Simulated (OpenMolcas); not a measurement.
How basis sets differ on C2H6AlN (SMILES CC#[N+][AlH3-])

The species is C2H6AlN (10 atoms), meant as a singlet with charge 0. As SMILES, `CC#[N+][AlH3-]`. The coordinates come from a PBE0-D4/def2-TZVP relaxation.

Each level gives the dipole moment (D). The values are calculated.

| level | kind | program | value (D) | CPU time |
| --- | --- | --- | --- | --- |
| HF/ANO-RCC-MB (DKH2) | Hartree–Fock | OpenMolcas | 7.78 | 5.4 s |
| HF/STO-3G | Hartree–Fock | OpenMolcas | 7.33 | 2.2 s |
| HF/3-21G | Hartree–Fock | OpenMolcas | 8.83 | 3.9 s |
| HF/6-31G* (spherical functions) | Hartree–Fock | OpenMolcas | 8.82 | 8.2 s |

The values span 7.33 to 8.83 D. Magnitudes only. Sets without polarisation functions give poor dipoles. CPU times are rough (shared hosts, several kinds of processor and program).

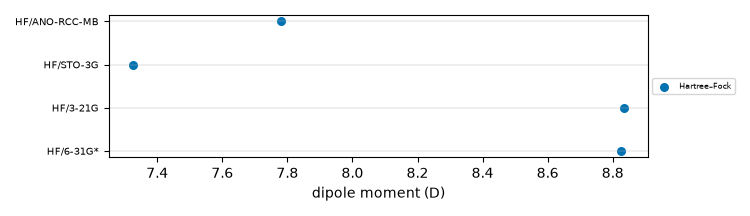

The values of the table, level by level.

Hardware used for the timed runs behind this: one thread of AMD EPYC 7R43 (Zen 3) or Intel Xeon Platinum 8259CL (Skylake/Cascade Lake). The machines were shared with other jobs.
